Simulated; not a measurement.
A series of calculations on SnH₃OBrCl₂

**1. Relaxation**

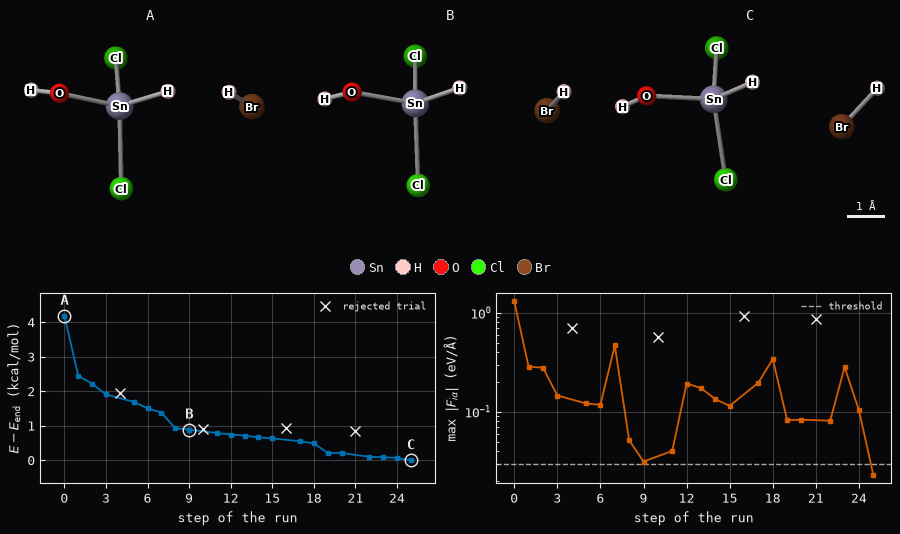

Frames of a relaxation of SnH$_{3}$OBrCl$_{2}$, marked on the history of the run. A ball-and-stick model, seen at a tilt.

The run was meant to prepare an end point of a later path (reaction) calculation, from a guessed geometry; whether the relaxed structure still is that end point isn't judged here.

The calculation used RKS PBE-D4/def2-SVP. Set-up: no spin polarisation; force threshold 0.03 eV/Å; at most 50 steps.

Question: Describe the path.

Answer: The energy falls by 4.19 kcal/mol in 21 accepted moves (25 points after the start). Largest force component: 1.3 eV/Å at the start, 0.023 eV/Å at the end. The line search rejected the trial steps at points 4, 10, 16, 21 of the run, counted from 0. The atom that moves furthest after the best rigid fit is an H atom (1.61 Å). By element the largest moves are H 1.61 Å, Br 0.70 Å, O 0.38 Å, Cl 0.37 Å, Sn 0.31 Å. Some distances before and after: Br–H 1.506 → 1.438 Å, H–Sn 1.735 → 1.709 Å, Cl–Sn 2.356 → 2.369 Å. Among the angles between lasting bonds that change: H–Sn–Cl 111.7° → 114.0°. Among other motions, groups turn about O–Sn by about 20°. From step 0 to 9: an H atom moves most (0.97 Å), energy −3.30 kcal/mol. From step 9 to 25: an H atom moves most (0.83 Å), energy −0.89 kcal/mol.

| step | E − E(0), kcal/mol | largest force component, eV/Å | note |
| --- | --- | --- | --- |
| 0 | 0.00 | 1.3043 |  |
| 1 | -1.74 | 0.2858 |  |
| 2 | -1.97 | 0.2791 |  |
| 3 | -2.28 | 0.1461 |  |
| 4 | -2.23 | 0.7024 | rejected |
| 5 | -2.49 | 0.1215 |  |
| 6 | -2.68 | 0.1174 |  |
| 7 | -2.80 | 0.4686 |  |
| 8 | -3.26 | 0.0516 |  |
| 9 | -3.30 | 0.0315 |  |
| 10 | -3.27 | 0.5685 | rejected |
| 11 | -3.40 | 0.0402 |  |
| 12 | -3.44 | 0.1932 |  |
| 13 | -3.47 | 0.1736 |  |
| 14 | -3.52 | 0.1342 |  |
| 15 | -3.55 | 0.1148 |  |
| 16 | -3.24 | 0.9214 | rejected |
| 17 | -3.63 | 0.1969 |  |
| 18 | -3.70 | 0.3419 |  |
| 19 | -3.97 | 0.0823 |  |
| 20 | -3.98 | 0.0832 |  |
| 21 | -3.35 | 0.8570 | rejected |
| 22 | -4.09 | 0.0813 |  |
| 23 | -4.10 | 0.2832 |  |
| 24 | -4.12 | 0.1035 |  |
| 25 | -4.19 | 0.0231 |  |

**2. Relaxation**

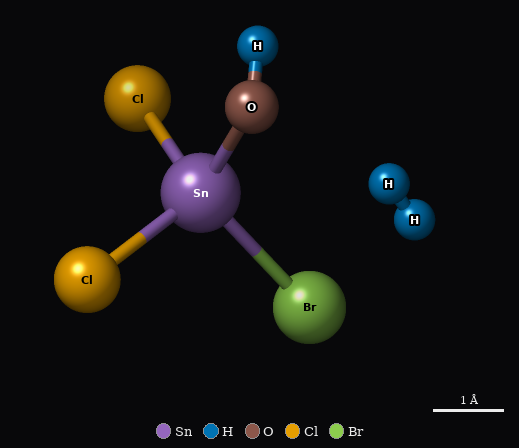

Starting structure of SnH3OBrCl2. Style: ball-and-stick. Shown at a tilt.

The run was meant to prepare an end point of a later path (reaction) calculation, from a guessed geometry; whether the relaxed structure still is that end point isn't judged here.

Level of theory: RKS PBE-D4/def2-SVP.

Input
```yaml
crystal:
  periodic: [false, false, false]
  atoms:
    - { symbol: Sn, position_ang: [-0.648186, -0.019291, -0.514643] }
    - { symbol: H, position_ang: [0.355018, 0.02865, 2.256228] }
    - { symbol: O, position_ang: [1.239473, -0.027361, 0.136115] }
    - { symbol: H, position_ang: [1.59936, -0.923301, -0.017433] }
    - { symbol: Cl, position_ang: [-0.905229, 1.985017, -1.700678] }
    - { symbol: Cl, position_ang: [-0.86142, -1.90112, -1.910789] }
    - { symbol: Br, position_ang: [-2.555582, -0.133607, 1.197191] }
    - { symbol: H, position_ang: [-0.234233, 0.038913, 2.67331] }
basis:
  gaussian: { orbitals: def2-SVP }
hamiltonian:
  xc: pbe
  dispersion: d4
relax:
  f_tol: 0.03
  max_steps: 50
output:
  orbitals: {}
```

Launched with:
```bash
dft run input.yaml --threads 4 --pin off --max-ram 5120MiB --backend cpu --events-out ev --progress --plain --runs-dir out
```

**What does the optimiser find from here?**

H8 moves most after the best rigid fit: 1.07 Å. By element the largest moves are H 1.07 Å, Br 0.52 Å, Sn 0.35 Å, O 0.34 Å, Cl 0.34 Å. Some distances before and after: Sn1–Br7 2.565 → 2.487 Å, H2–H8 0.722 → 0.770 Å. Bond angles that change, for instance: O3–Sn1–Br7 119.0° → 112.0°, Cl5–Sn1–Br7 107.1° → 109.9°, O3–Sn1–Cl6 106.0° → 108.7°. After 13 accepted moves (14 points after the start) the energy has fallen by 5.29 kcal/mol. The largest force component goes from 1.6 to 0.0074 eV/Å. The line search rejected the trial step at point 4 of the run, counted from 0. The forces were under the threshold at step 10 (counted from 0), but the run went on from there.

Final geometry:

```xyz
8

Sn   -0.8263   -0.0191   -0.8110
H     0.6342    0.0559    2.6292
O     0.9032    0.0358    0.1804
H     1.2391   -0.8783    0.2915
Cl   -0.9311    1.9684   -2.0421
Cl   -0.8165   -1.8882   -2.2420
Br   -2.7756   -0.1691    0.7256
H     0.5621   -0.0575    3.3876
```

The end point in the same view:

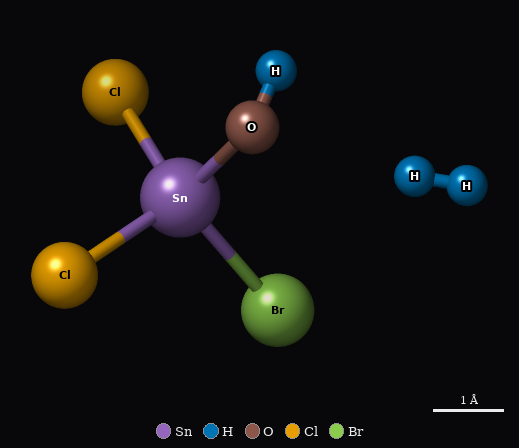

Limits of the set-up: the start holds two separate molecules, 2.3 Å apart at their closest, whose relative position is a soft coordinate.

**3. Path**

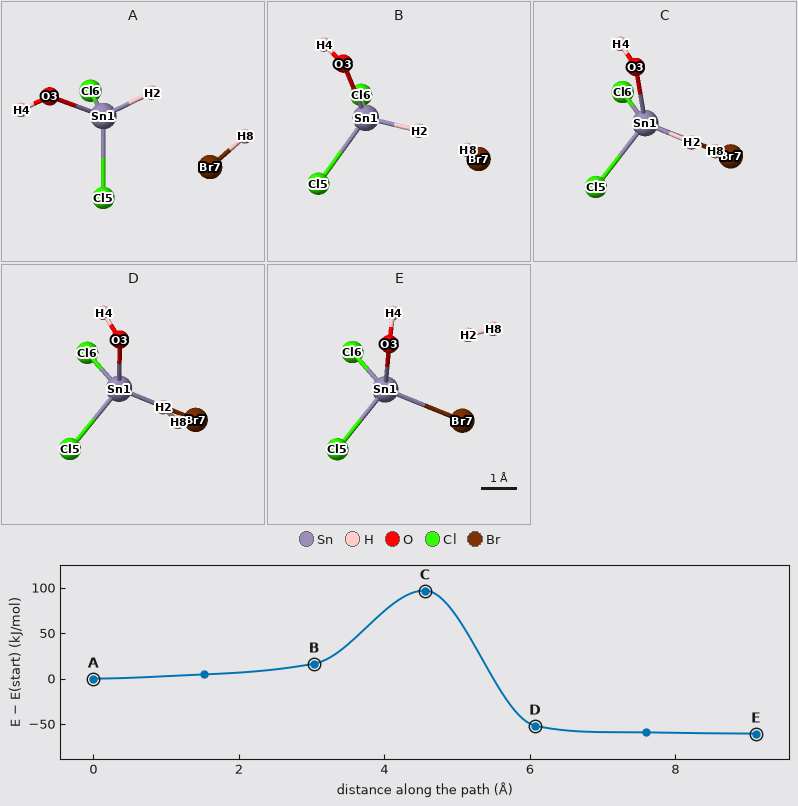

A search for the minimum-energy path of SnH3OBrCl2, made up at the start of SnH2OCl2 and HBr by the nudged elastic band. Images are numbered from 0 (start) to 6 (end). Frames A to E are images 0, 2, 3, 4, 6. Style: ball-and-stick. Shown at a tilt.

Method: RKS PBE-D4/def2-SVP. Settings: 5 movable images; climbing image; force threshold 0.03 eV/Å; iteration limit 60; starting path through a guess of the saddle point.

Read off the barrier and say what moves.

Breaking: Br7–H8 (1.44 → 1.69 at the top → 4.27 Å), Sn1–H2 (1.71 → 1.91 at the top → 3.74 Å). Forming: H2–H8 (4.03 → 1.07 at the top → 0.77 Å), Sn1–Br7 (3.72 → 2.89 at the top → 2.49 Å). The highest point, image 3, lies 97.0 kJ/mol above the start and 157.5 kJ/mol above the end; the end is at −60.5 kJ/mol relative to the start. The band converged in 34 iterations, with a climbing image at the top. At the top, the vibrational analysis gives one imaginary mode (919i cm⁻¹), as a transition state must have.

Limits of the set-up: the start holds two separate molecules, 3.5 Å apart at their closest, whose relative position is a soft coordinate.

The run took 3.5 min on 4 threads of Intel(R) Xeon(R) Platinum 8259CL CPU @ 2.50GHz (Skylake/Cascade Lake), with other jobs on the host, peak memory 0.24 GiB.
